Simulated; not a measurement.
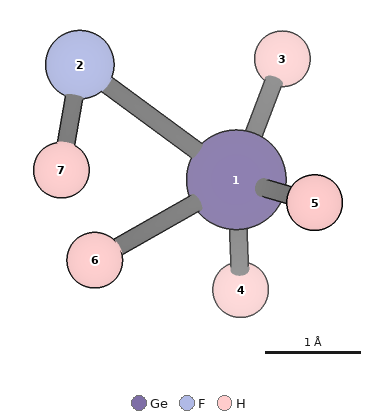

*The starting structure (ball-and-stick view, seen at a tilt; atoms are numbered from 1 in the order of the input). Sticks mark near contacts.*

Bond lengths as drawn: F–Ge 2.09 Å, F–H 1.16 Å and Ge–H 1.54 to 1.86 Å.

Run report: GeH5F, molecular dynamics (part 1 of 3)

The run: molecular dynamics of GeH5F. Method and program: RKS B3LYP-D4/def2-SVP.

It belongs to a series of runs on one base structure; here: dynamics from the highest image of the converged band. Figures and captions count atoms from 1; the log counts them from 0 in places.

## The input
```yaml
crystal:
  periodic: [false, false, false]
  atoms:
    - { symbol: Ge, position_ang: [-0.141069, 0.021833, -0.100089] }
    - { symbol: F, position_ang: [-0.196056, -0.213962, 1.975614] }
    - { symbol: H, position_ang: [1.38057, 0.084118, 0.155106] }
    - { symbol: H, position_ang: [-0.526854, 1.290927, -0.889467] }
    - { symbol: H, position_ang: [-0.517762, -1.297504, -0.789797] }
    - { symbol: H, position_ang: [-1.81466, 0.146264, 0.709948] }
    - { symbol: H, position_ang: [-1.25397, -0.031677, 1.532084] }
basis:
  gaussian: { orbitals: def2-SVP }
hamiltonian:
  xc: b3lyp
  dispersion: d4
md:
  timestep: 0.5
  n_steps: 200
  ensemble: nve
  temperature: 300.0
  initial_velocities: maxwell_boltzmann
  seed: 10873
```

Launch command:
```bash
dft run input.yaml --threads 2 --pin off --max-ram 3072MiB --backend cpu --events-out ev --progress --plain --runs-dir out
```

## Output
```
Engine: dft, x86_64-unknown-linux-gnu
Functional definition: B3LYP
  parameter a0 = 0.2
  parameter ax = 0.72
  parameter ac = 0.81
  exchange = (1 - a0 - ax)*slater_x + ax*b88_x + a0*exact_x
  correlation = (1 - ac)*vwn_rpa_c + ac*lyp_c
758 factors; integrals over basis functions are off by at most 4.1e-4 eV
mean field evaluation 1: about -59304.9414 eV, gradient 3.3e1 eV
mean field evaluation 2: about -59300.4734 eV, gradient 6.4e1 eV
mean field evaluation 4: about -59306.5419 eV, gradient 1.9e0 eV
mean field evaluation 8: about -59306.5475 eV, gradient 2.7e-2 eV
mean field -59306.54749586 eV, -2179.4754210512 hartree, gradient 3.0e-5 eV, S^2 0.000000; 0 other end points of the search recorded, 0 dependent functions left out
the calculation of the forces begins
reference -59306.54771367 eV, -2179.4754290553 hartree; 23, 23 occupied and 48, 48 virtual orbitals, 758 factors
md step     0: t =     0.00 fs  T =   300.0 K  F+E_penalty+E_count = -59306.67601978 eV  E_kin = 0.193890 eV  conserved = -59306.48212978 eV  (23 SCF iters)
these checks for a lower state are left out or cut short: starts, cluster_reference, orbital_swaps, neighbouring_geometries, increment
758 factors; integrals over basis functions are off by at most 4.1e-4 eV
mean field evaluation 16: about -59306.5430 eV, gradient 1.3e-3 eV
mean field -59306.54513454 eV, -2179.4753342741 hartree, gradient 5.4e-5 eV, S^2 0.000000; 0 other end points of the search recorded, 0 dependent functions left out
the calculation of the forces begins
reference -59306.54535216 eV, -2179.4753422715 hartree; 23, 23 occupied and 48, 48 virtual orbitals, 758 factors
md step     1: t =     0.50 fs  T =   296.2 K  F+E_penalty+E_count = -59306.67354347 eV  E_kin = 0.191428 eV  conserved = -59306.48211588 eV  (24 SCF iters, 3 dispersion substeps)
[... from here on the SCF iterations and repeated set-up lines of each step are left out, up to the last step ...]
md step     2: t =     1.00 fs  T =   285.0 K  F+E_penalty+E_count = -59306.66625755 eV  E_kin = 0.184190 eV  conserved = -59306.48206798 eV  (25 SCF iters, 3 dispersion substeps)
md step     3: t =     1.50 fs  T =   267.6 K  F+E_penalty+E_count = -59306.65493270 eV  E_kin = 0.172940 eV  conserved = -59306.48199295 eV  (25 SCF iters, 3 dispersion substeps)
md step     4: t =     2.00 fs  T =   245.8 K  F+E_penalty+E_count = -59306.64077251 eV  E_kin = 0.158871 eV  conserved = -59306.48190109 eV  (25 SCF iters, 3 dispersion substeps)
md step     5: t =     2.50 fs  T =   221.9 K  F+E_penalty+E_count = -59306.62523781 eV  E_kin = 0.143431 eV  conserved = -59306.48180716 eV  (25 SCF iters, 3 dispersion substeps)
md step     6: t =     3.00 fs  T =   198.2 K  F+E_penalty+E_count = -59306.60982248 eV  E_kin = 0.128097 eV  conserved = -59306.48172535 eV  (25 SCF iters, 3 dispersion substeps)
md step     7: t =     3.50 fs  T =   176.6 K  F+E_penalty+E_count = -59306.59583070 eV  E_kin = 0.114163 eV  conserved = -59306.48166761 eV  (24 SCF iters, 3 dispersion substeps)
md step     8: t =     4.00 fs  T =   158.7 K  F+E_penalty+E_count = -59306.58419489 eV  E_kin = 0.102556 eV  conserved = -59306.48163938 eV  (22 SCF iters, 3 dispersion substeps)
md step     9: t =     4.50 fs  T =   145.0 K  F+E_penalty+E_count = -59306.57537886 eV  E_kin = 0.093738 eV  conserved = -59306.48164101 eV  (22 SCF iters, 3 dispersion substeps)
md step    10: t =     5.00 fs  T =   135.7 K  F+E_penalty+E_count = -59306.56937548 eV  E_kin = 0.087709 eV  conserved = -59306.48166660 eV  (25 SCF iters, 3 dispersion substeps)
md step    11: t =     5.50 fs  T =   130.1 K  F+E_penalty+E_count = -59306.56579664 eV  E_kin = 0.084090 eV  conserved = -59306.48170639 eV  (25 SCF iters, 3 dispersion substeps)
md step    12: t =     6.00 fs  T =   127.3 K  F+E_penalty+E_count = -59306.56402441 eV  E_kin = 0.082275 eV  conserved = -59306.48174923 eV  (25 SCF iters, 3 dispersion substeps)
md step    13: t =     6.50 fs  T =   126.3 K  F+E_penalty+E_count = -59306.56338579 eV  E_kin = 0.081601 eV  conserved = -59306.48178523 eV  (25 SCF iters, 3 dispersion substeps)
md step    14: t =     7.00 fs  T =   126.1 K  F+E_penalty+E_count = -59306.56331401 eV  E_kin = 0.081508 eV  conserved = -59306.48180589 eV  (25 SCF iters, 3 dispersion substeps)
md step    15: t =     7.50 fs  T =   126.4 K  F+E_penalty+E_count = -59306.56347786 eV  E_kin = 0.081671 eV  conserved = -59306.48180669 eV  (25 SCF iters, 3 dispersion substeps)
md step    16: t =     8.00 fs  T =   127.0 K  F+E_penalty+E_count = -59306.56386162 eV  E_kin = 0.082076 eV  conserved = -59306.48178583 eV  (25 SCF iters, 3 dispersion substeps)
md step    17: t =     8.50 fs  T =   128.5 K  F+E_penalty+E_count = -59306.56479809 eV  E_kin = 0.083054 eV  conserved = -59306.48174416 eV  (25 SCF iters, 3 dispersion substeps)
md step    18: t =     9.00 fs  T =   131.9 K  F+E_penalty+E_count = -59306.56695490 eV  E_kin = 0.085269 eV  conserved = -59306.48168555 eV  (25 SCF iters, 3 dispersion substeps)
md step    19: t =     9.50 fs  T =   138.7 K  F+E_penalty+E_count = -59306.57127365 eV  E_kin = 0.089657 eV  conserved = -59306.48161655 eV  (25 SCF iters, 3 dispersion substeps)
md step    20: t =    10.00 fs  T =   150.6 K  F+E_penalty+E_count = -59306.57886305 eV  E_kin = 0.097316 eV  conserved = -59306.48154723 eV  (25 SCF iters, 3 dispersion substeps)
md step    21: t =    10.50 fs  T =   169.2 K  F+E_penalty+E_count = -59306.59084391 eV  E_kin = 0.109354 eV  conserved = -59306.48149013 eV  (25 SCF iters, 3 dispersion substeps)
md step    22: t =    11.00 fs  T =   196.0 K  F+E_penalty+E_count = -59306.60815515 eV  E_kin = 0.126695 eV  conserved = -59306.48145977 eV  (25 SCF iters, 3 dispersion substeps)
md step    23: t =    11.50 fs  T =   231.9 K  F+E_penalty+E_count = -59306.63133575 eV  E_kin = 0.149865 eV  conserved = -59306.48147056 eV  (24 SCF iters, 3 dispersion substeps)
md step    24: t =    12.00 fs  T =   276.6 K  F+E_penalty+E_count = -59306.66031444 eV  E_kin = 0.178781 eV  conserved = -59306.48153297 eV  (23 SCF iters, 3 dispersion substeps)
md step    25: t =    12.50 fs  T =   329.0 K  F+E_penalty+E_count = -59306.69426078 eV  E_kin = 0.212610 eV  conserved = -59306.48165031 eV  (23 SCF iters, 3 dispersion substeps)
md step    26: t =    13.00 fs  T =   386.4 K  F+E_penalty+E_count = -59306.73156424 eV  E_kin = 0.249754 eV  conserved = -59306.48181056 eV  (24 SCF iters, 3 dispersion substeps)
md step    27: t =    13.50 fs  T =   445.7 K  F+E_penalty+E_count = -59306.77003621 eV  E_kin = 0.288054 eV  conserved = -59306.48198247 eV  (23 SCF iters, 3 dispersion substeps)
md step    28: t =    14.00 fs  T =   503.3 K  F+E_penalty+E_count = -59306.80739674 eV  E_kin = 0.325281 eV  conserved = -59306.48211595 eV  (24 SCF iters, 3 dispersion substeps)
md step    29: t =    14.50 fs  T =   556.8 K  F+E_penalty+E_count = -59306.84201039 eV  E_kin = 0.359851 eV  conserved = -59306.48215987 eV  (24 SCF iters, 3 dispersion substeps)
md step    30: t =    15.00 fs  T =   605.8 K  F+E_penalty+E_count = -59306.87360253 eV  E_kin = 0.391508 eV  conserved = -59306.48209449 eV  (24 SCF iters, 3 dispersion substeps)
md step    31: t =    15.50 fs  T =   652.2 K  F+E_penalty+E_count = -59306.90346221 eV  E_kin = 0.421496 eV  conserved = -59306.48196665 eV  (24 SCF iters, 3 dispersion substeps)
md step    32: t =    16.00 fs  T =   699.1 K  F+E_penalty+E_count = -59306.93368233 eV  E_kin = 0.451802 eV  conserved = -59306.48187996 eV  (23 SCF iters, 3 dispersion substeps)
md step    33: t =    16.50 fs  T =   748.4 K  F+E_penalty+E_count = -59306.96562257 eV  E_kin = 0.483696 eV  conserved = -59306.48192649 eV  (24 SCF iters, 3 dispersion substeps)
md step    34: t =    17.00 fs  T =   799.2 K  F+E_penalty+E_count = -59306.99861224 eV  E_kin = 0.516508 eV  conserved = -59306.48210464 eV  (24 SCF iters, 3 dispersion substeps)
md step    35: t =    17.50 fs  T =   847.5 K  F+E_penalty+E_count = -59307.03002472 eV  E_kin = 0.547713 eV  conserved = -59306.48231147 eV  (23 SCF iters, 3 dispersion substeps)
md step    36: t =    18.00 fs  T =   888.7 K  F+E_penalty+E_count = -59307.05681250 eV  E_kin = 0.574390 eV  conserved = -59306.48242296 eV  (23 SCF iters, 3 dispersion substeps)
md step    37: t =    18.50 fs  T =   920.6 K  F+E_penalty+E_count = -59307.07738369 eV  E_kin = 0.595008 eV  conserved = -59306.48237521 eV  (24 SCF iters, 3 dispersion substeps)
md step    38: t =    19.00 fs  T =   944.5 K  F+E_penalty+E_count = -59307.09259179 eV  E_kin = 0.610404 eV  conserved = -59306.48218811 eV  (24 SCF iters, 3 dispersion substeps)
md step    39: t =    19.50 fs  T =   964.7 K  F+E_penalty+E_count = -59307.10543881 eV  E_kin = 0.623499 eV  conserved = -59306.48193972 eV  (23 SCF iters, 3 dispersion substeps)
md step    40: t =    20.00 fs  T =   987.4 K  F+E_penalty+E_count = -59307.11988802 eV  E_kin = 0.638168 eV  conserved = -59306.48172033 eV  (23 SCF iters, 3 dispersion substeps)
md step    41: t =    20.50 fs  T =  1017.9 K  F+E_penalty+E_count = -59307.13944400 eV  E_kin = 0.657840 eV  conserved = -59306.48160382 eV  (24 SCF iters, 3 dispersion substeps)
md step    42: t =    21.00 fs  T =  1058.9 K  F+E_penalty+E_count = -59307.16597025 eV  E_kin = 0.684337 eV  conserved = -59306.48163293 eV  (24 SCF iters, 3 dispersion substeps)
md step    43: t =    21.50 fs  T =  1109.7 K  F+E_penalty+E_count = -59307.19899726 eV  E_kin = 0.717184 eV  conserved = -59306.48181301 eV  (24 SCF iters, 3 dispersion substeps)
md step    44: t =    22.00 fs  T =  1166.0 K  F+E_penalty+E_count = -59307.23566095 eV  E_kin = 0.753559 eV  conserved = -59306.48210167 eV  (24 SCF iters, 3 dispersion substeps)
md step    45: t =    22.50 fs  T =  1220.8 K  F+E_penalty+E_count = -59307.27141842 eV  E_kin = 0.789017 eV  conserved = -59306.48240139 eV  (24 SCF iters, 3 dispersion substeps)
md step    46: t =    23.00 fs  T =  1267.3 K  F+E_penalty+E_count = -59307.30161837 eV  E_kin = 0.819045 eV  conserved = -59306.48257351 eV  (23 SCF iters, 3 dispersion substeps)
md step    47: t =    23.50 fs  T =  1301.5 K  F+E_penalty+E_count = -59307.32364722 eV  E_kin = 0.841149 eV  conserved = -59306.48249855 eV  (24 SCF iters, 3 dispersion substeps)
md step    48: t =    24.00 fs  T =  1325.2 K  F+E_penalty+E_count = -59307.33867089 eV  E_kin = 0.856491 eV  conserved = -59306.48217943 eV  (23 SCF iters, 3 dispersion substeps)
md step    49: t =    24.50 fs  T =  1345.6 K  F+E_penalty+E_count = -59307.35146125 eV  E_kin = 0.869659 eV  conserved = -59306.48180206 eV  (23 SCF iters, 3 dispersion substeps)
md step    50: t =    25.00 fs  T =  1370.8 K  F+E_penalty+E_count = -59307.36756225 eV  E_kin = 0.885927 eV  conserved = -59306.48163475 eV  (24 SCF iters, 3 dispersion substeps)
md step    51: t =    25.50 fs  T =  1404.3 K  F+E_penalty+E_count = -59307.38939060 eV  E_kin = 0.907597 eV  conserved = -59306.48179328 eV  (23 SCF iters, 3 dispersion substeps)
md step    52: t =    26.00 fs  T =  1442.7 K  F+E_penalty+E_count = -59307.41456878 eV  E_kin = 0.932438 eV  conserved = -59306.48213060 eV  (24 SCF iters, 3 dispersion substeps)
md step    53: t =    26.50 fs  T =  1478.7 K  F+E_penalty+E_count = -59307.43805664 eV  E_kin = 0.955676 eV  conserved = -59306.48238064 eV  (23 SCF iters, 3 dispersion substeps)
md step    54: t =    27.00 fs  T =  1506.5 K  F+E_penalty+E_count = -59307.45606462 eV  E_kin = 0.973681 eV  conserved = -59306.48238334 eV  (24 SCF iters, 3 dispersion substeps)
md step    55: t =    27.50 fs  T =  1526.2 K  F+E_penalty+E_count = -59307.46851543 eV  E_kin = 0.986353 eV  conserved = -59306.48216267 eV  (24 SCF iters, 3 dispersion substeps)
md step    56: t =    28.00 fs  T =  1542.5 K  F+E_penalty+E_count = -59307.47879764 eV  E_kin = 0.996946 eV  conserved = -59306.48185182 eV  (23 SCF iters, 3 dispersion substeps)
md step    57: t =    28.50 fs  T =  1563.0 K  F+E_penalty+E_count = -59307.49177473 eV  E_kin = 1.010181 eV  conserved = -59306.48159396 eV  (24 SCF iters, 3 dispersion substeps)
md step    58: t =    29.00 fs  T =  1593.8 K  F+E_penalty+E_count = -59307.51154055 eV  E_kin = 1.030054 eV  conserved = -59306.48148624 eV  (23 SCF iters, 3 dispersion substeps)
md step    59: t =    29.50 fs  T =  1637.4 K  F+E_penalty+E_count = -59307.53983155 eV  E_kin = 1.058264 eV  conserved = -59306.48156792 eV  (23 SCF iters, 3 dispersion substeps)
md step    60: t =    30.00 fs  T =  1692.0 K  F+E_penalty+E_count = -59307.57536533 eV  E_kin = 1.093543 eV  conserved = -59306.48182186 eV  (24 SCF iters, 3 dispersion substeps)
md step    61: t =    30.50 fs  T =  1751.4 K  F+E_penalty+E_count = -59307.61412527 eV  E_kin = 1.131953 eV  conserved = -59306.48217266 eV  (24 SCF iters, 3 dispersion substeps)
md step    62: t =    31.00 fs  T =  1807.4 K  F+E_penalty+E_count = -59307.65060395 eV  E_kin = 1.168116 eV  conserved = -59306.48248799 eV  (24 SCF iters, 3 dispersion substeps)
md step    63: t =    31.50 fs  T =  1852.6 K  F+E_penalty+E_count = -59307.67992782 eV  E_kin = 1.197321 eV  conserved = -59306.48260664 eV  (23 SCF iters, 3 dispersion substeps)
md step    64: t =    32.00 fs  T =  1884.4 K  F+E_penalty+E_count = -59307.70032818 eV  E_kin = 1.217903 eV  conserved = -59306.48242503 eV  (23 SCF iters, 3 dispersion substeps)
md step    65: t =    32.50 fs  T =  1907.2 K  F+E_penalty+E_count = -59307.71461217 eV  E_kin = 1.232600 eV  conserved = -59306.48201202 eV  (23 SCF iters, 3 dispersion substeps)
md step    66: t =    33.00 fs  T =  1930.0 K  F+E_penalty+E_count = -59307.72899226 eV  E_kin = 1.247359 eV  conserved = -59306.48163366 eV  (24 SCF iters, 3 dispersion substeps)
md step    67: t =    33.50 fs  T =  1961.2 K  F+E_penalty+E_count = -59307.74910531 eV  E_kin = 1.267536 eV  conserved = -59306.48156953 eV  (24 SCF iters, 3 dispersion substeps)
md step    68: t =    34.00 fs  T =  2002.3 K  F+E_penalty+E_count = -59307.77593494 eV  E_kin = 1.294076 eV  conserved = -59306.48185943 eV  (23 SCF iters, 3 dispersion substeps)
md step    69: t =    34.50 fs  T =  2047.0 K  F+E_penalty+E_count = -59307.80524196 eV  E_kin = 1.322975 eV  conserved = -59306.48226657 eV  (24 SCF iters, 3 dispersion substeps)
md step    70: t =    35.00 fs  T =  2086.5 K  F+E_penalty+E_count = -59307.83099153 eV  E_kin = 1.348482 eV  conserved = -59306.48250933 eV  (23 SCF iters, 3 dispersion substeps)
md step    71: t =    35.50 fs  T =  2115.2 K  F+E_penalty+E_count = -59307.84954045 eV  E_kin = 1.367063 eV  conserved = -59306.48247702 eV  (23 SCF iters, 3 dispersion substeps)
md step    72: t =    36.00 fs  T =  2133.9 K  F+E_penalty+E_count = -59307.86141305 eV  E_kin = 1.379168 eV  conserved = -59306.48224526 eV  (23 SCF iters, 3 dispersion substeps)
md step    73: t =    36.50 fs  T =  2148.1 K  F+E_penalty+E_count = -59307.87026914 eV  E_kin = 1.388302 eV  conserved = -59306.48196708 eV  (23 SCF iters, 3 dispersion substeps)
md step    74: t =    37.00 fs  T =  2164.3 K  F+E_penalty+E_count = -59307.88057280 eV  E_kin = 1.398796 eV  conserved = -59306.48177696 eV  (24 SCF iters, 3 dispersion substeps)
md step    75: t =    37.50 fs  T =  2187.4 K  F+E_penalty+E_count = -59307.89544102 eV  E_kin = 1.413688 eV  conserved = -59306.48175262 eV  (24 SCF iters, 3 dispersion substeps)
md step    76: t =    38.00 fs  T =  2217.9 K  F+E_penalty+E_count = -59307.91535077 eV  E_kin = 1.433438 eV  conserved = -59306.48191256 eV  (24 SCF iters, 3 dispersion substeps)
md step    77: t =    38.50 fs  T =  2252.2 K  F+E_penalty+E_count = -59307.93782846 eV  E_kin = 1.455613 eV  conserved = -59306.48221570 eV  (24 SCF iters, 3 dispersion substeps)
md step    78: t =    39.00 fs  T =  2283.1 K  F+E_penalty+E_count = -59307.95812604 eV  E_kin = 1.475565 eV  conserved = -59306.48256114 eV  (24 SCF iters, 3 dispersion substeps)
md step    79: t =    39.50 fs  T =  2302.5 K  F+E_penalty+E_count = -59307.97088264 eV  E_kin = 1.488089 eV  conserved = -59306.48279393 eV  (22 SCF iters, 3 dispersion substeps)
md step    80: t =    40.00 fs  T =  2305.1 K  F+E_penalty+E_count = -59307.97257157 eV  E_kin = 1.489813 eV  conserved = -59306.48275812 eV  (23 SCF iters, 3 dispersion substeps)
md step    81: t =    40.50 fs  T =  2292.2 K  F+E_penalty+E_count = -59307.96384330 eV  E_kin = 1.481435 eV  conserved = -59306.48240849 eV  (24 SCF iters, 3 dispersion substeps)
md step    82: t =    41.00 fs  T =  2271.7 K  F+E_penalty+E_count = -59307.95007832 eV  E_kin = 1.468168 eV  conserved = -59306.48190989 eV  (24 SCF iters, 3 dispersion substeps)
md step    83: t =    41.50 fs  T =  2254.7 K  F+E_penalty+E_count = -59307.93879369 eV  E_kin = 1.457213 eV  conserved = -59306.48158072 eV  (23 SCF iters, 3 dispersion substeps)
md step    84: t =    42.00 fs  T =  2248.7 K  F+E_penalty+E_count = -59307.93494688 eV  E_kin = 1.453314 eV  conserved = -59306.48163285 eV  (23 SCF iters, 3 dispersion substeps)
md step    85: t =    42.50 fs  T =  2252.7 K  F+E_penalty+E_count = -59307.93786801 eV  E_kin = 1.455898 eV  conserved = -59306.48197011 eV  (21 SCF iters, 3 dispersion substeps)
md step    86: t =    43.00 fs  T =  2259.5 K  F+E_penalty+E_count = -59307.94262840 eV  E_kin = 1.460333 eV  conserved = -59306.48229498 eV  (21 SCF iters, 3 dispersion substeps)
md step    87: t =    43.50 fs  T =  2262.1 K  F+E_penalty+E_count = -59307.94437704 eV  E_kin = 1.461994 eV  conserved = -59306.48238317 eV  (21 SCF iters, 3 dispersion substeps)
md step    88: t =    44.00 fs  T =  2258.3 K  F+E_penalty+E_count = -59307.94173931 eV  E_kin = 1.459518 eV  conserved = -59306.48222133 eV  (22 SCF iters, 3 dispersion substeps)
md step    89: t =    44.50 fs  T =  2251.6 K  F+E_penalty+E_count = -59307.93715857 eV  E_kin = 1.455219 eV  conserved = -59306.48193940 eV  (22 SCF iters, 3 dispersion substeps)
md step    90: t =    45.00 fs  T =  2248.6 K  F+E_penalty+E_count = -59307.93496584 eV  E_kin = 1.453268 eV  conserved = -59306.48169751 eV  (22 SCF iters, 3 dispersion substeps)
md step    91: t =    45.50 fs  T =  2254.9 K  F+E_penalty+E_count = -59307.93892454 eV  E_kin = 1.457318 eV  conserved = -59306.48160624 eV  (22 SCF iters, 3 dispersion substeps)
md step    92: t =    46.00 fs  T =  2272.5 K  F+E_penalty+E_count = -59307.95044644 eV  E_kin = 1.468738 eV  conserved = -59306.48170848 eV  (22 SCF iters, 3 dispersion substeps)
md step    93: t =    46.50 fs  T =  2299.0 K  F+E_penalty+E_count = -59307.96784578 eV  E_kin = 1.485859 eV  conserved = -59306.48198641 eV  (22 SCF iters, 3 dispersion substeps)
md step    94: t =    47.00 fs  T =  2327.5 K  F+E_penalty+E_count = -59307.98663122 eV  E_kin = 1.504271 eV  conserved = -59306.48236000 eV  (22 SCF iters, 3 dispersion substeps)
md step    95: t =    47.50 fs  T =  2349.0 K  F+E_penalty+E_count = -59308.00083285 eV  E_kin = 1.518145 eV  conserved = -59306.48268810 eV  (22 SCF iters, 3 dispersion substeps)
md step    96: t =    48.00 fs  T =  2355.7 K  F+E_penalty+E_count = -59308.00528215 eV  E_kin = 1.522485 eV  conserved = -59306.48279717 eV  (23 SCF iters, 3 dispersion substeps)
md step    97: t =    48.50 fs  T =  2345.2 K  F+E_penalty+E_count = -59307.99829527 eV  E_kin = 1.515725 eV  conserved = -59306.48257018 eV  (22 SCF iters, 3 dispersion substeps)
md step    98: t =    49.00 fs  T =  2322.9 K  F+E_penalty+E_count = -59307.98333842 eV  E_kin = 1.501262 eV  conserved = -59306.48207601 eV  (22 SCF iters, 3 dispersion substeps)
md step    99: t =    49.50 fs  T =  2299.6 K  F+E_penalty+E_count = -59307.96784667 eV  E_kin = 1.486247 eV  conserved = -59306.48159982 eV  (22 SCF iters, 3 dispersion substeps)
md step   100: t =    50.00 fs  T =  2286.0 K  F+E_penalty+E_count = -59307.95892569 eV  E_kin = 1.477473 eV  conserved = -59306.48145273 eV  (22 SCF iters, 3 dispersion substeps)
md step   101: t =    50.50 fs  T =  2285.5 K  F+E_penalty+E_count = -59307.95880893 eV  E_kin = 1.477119 eV  conserved = -59306.48168954 eV  (22 SCF iters, 3 dispersion substeps)
md step   102: t =    51.00 fs  T =  2293.0 K  F+E_penalty+E_count = -59307.96405150 eV  E_kin = 1.481986 eV  conserved = -59306.48206517 eV  (22 SCF iters, 3 dispersion substeps)
```

The B3LYP-D4/def2-SVP dynamics run behind this (7 atoms in its input) needed 5.5 min on 2 threads of Intel Xeon Platinum 8259CL (Skylake/Cascade Lake), with a peak memory of 0.16 GiB. The host was shared, and the program was a development build.
